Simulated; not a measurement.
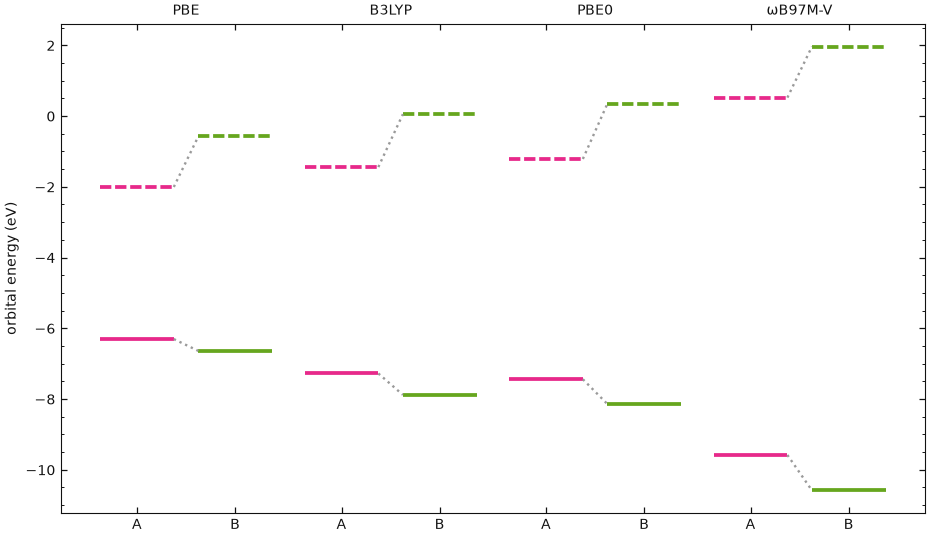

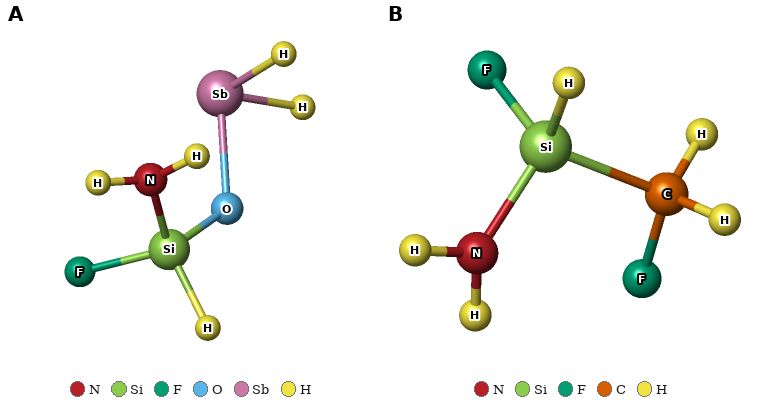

One change: A, SiSbNH₅OF (SMILES N[Si@@H](F)[O][SbH2]), becomes B, CH₅F₂NSi (SMILES N[Si@H](F)CF). SbH₂O (bound through O) on Si is replaced by CH₂F (bound through C). HOMO (solid) and LUMO (dashed) computed in def2-TZVPP at PBE0-D4/def2-TZVP geometries, both minima by their frequencies, gas phase. Empty levels above zero depend strongly on the basis.

**What does the change do to HOMO and LUMO?**

PBE: the HOMO falls by 0.33 eV, the LUMO rises by 1.43 eV, and the separation goes from 4.30 to 6.07 eV. B3LYP: the HOMO falls by 0.61 eV, the LUMO rises by 1.50 eV, and the separation goes from 5.83 to 7.94 eV. PBE0: the HOMO falls by 0.70 eV, the LUMO rises by 1.56 eV, and the separation goes from 6.23 to 8.49 eV. ωB97M-V: the HOMO falls by 1.00 eV, the LUMO rises by 1.44 eV, and the separation goes from 10.10 to 12.55 eV.

**Do the functionals agree on the effect?**

They agree on the direction for both levels; the HOMO shift lies between −1.00 and −0.33 eV and the LUMO shift between 1.43 and 1.56 eV, while the separations themselves differ by up to 6.5 eV between functionals.

Note: core potentials past krypton; spin-orbit coupling is left out, and with Sb it can shift these values; one conformer of each flexible molecule.
